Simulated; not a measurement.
**Loss of H2: C2H3Cl2Ga → C2HCl2Ga + H2**

Species: C2H3Cl2Ga `C=[CH][Ga]([Cl])[Cl]`, singlet; C2HCl2Ga `C#[C][Ga]([Cl])[Cl]`, singlet; H2 (hydrogen), singlet. This is a balance of energies; it says nothing on the path, which may need atoms to shift.

Shapes, held fixed at every level: PBE0-D4/def2-TZVP. Programs: an electronic-structure code. The zero-point and thermal change to 298 K, harmonic and unscaled (PBE0-D4/def2-TZVP), is -27.3 kJ/mol.

```
                level                    kind  ΔH(298 K) (kJ/mol)  less CCSD(T)/def2-TZVPP core time (sum over the molecules)
 r2SCAN-D4/def2-TZVPP                meta-GGA              +169.2                    +17.9                               31 s
  BHLYP-D4/def2-TZVPP           global hybrid              +172.6                    +21.3                               23 s
r2SCAN0-D4/def2-TZVPP           global hybrid              +177.9                    +26.6                               38 s
   wB97M-V/def2-TZVPP  range-separated hybrid              +162.9                    +11.6                               76 s
    B2PLYP/def2-TZVPP           double hybrid              +150.3                     -1.0                               33 s
         MP2/def2-SVP     perturbation theory              +149.5                     -1.8                                  –
     CCSD(T)/def2-SVP   coupled cluster or CI              +157.9                     +6.6                               34 s
   CCSD(T)/def2-TZVPP   coupled cluster or CI              +151.3                      0.0                             13 min
```

The highest level, CCSD(T)/def2-TZVPP, gives ΔH(298 K) = +151.3 kJ/mol; the levels span +149.5 to +177.9. The column of differences is taken from that level and isn't an error. No measured value is set beside it here. Relativity is left out for Ga. Outer-core shells of Ga are correlated, in sets that cover them unevenly. Core time is wall time times threads, on shared x86 and Arm servers, and rough.

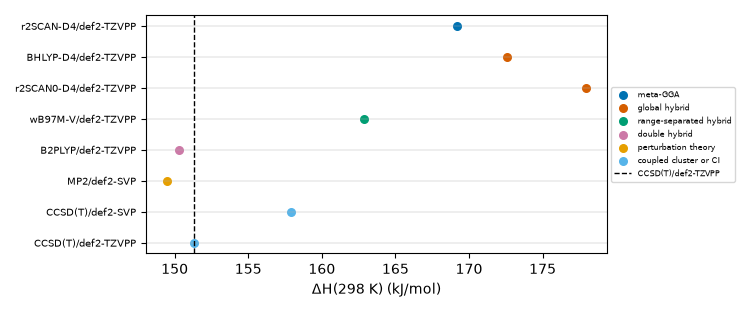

The values of the table, level by level.

Time and hardware: 24 timed runs behind this (inputs of 2 to 8 atoms) took 0.1 s to 2.2 min of wall time each (median 3.4 s), on 2 to 4 threads of Arm Neoverse V2 (where recorded). Among them: BHLYP-D4/def2-TZVPP single point (3 runs), 0.1 to 3.4 s each; CCSD(T)/def2-SVP single point (3 runs), 0.1 to 5.5 s each; r2SCAN-D4/def2-TZVPP single point (3 runs), 0.2 to 4.6 s each; wB97M-V/def2-TZVPP single point (3 runs), 0.15 to 11 s each; CCSD(T)/def2-TZVPP single point (3 runs), 0.1 s to 2.2 min each; PBE0-D4/def2-TZVP vibrational analysis (3 runs), 0.15 s to 2.1 min each. Each time covers all that its run computed. Some hosts were shared with other jobs. The program was a development build.
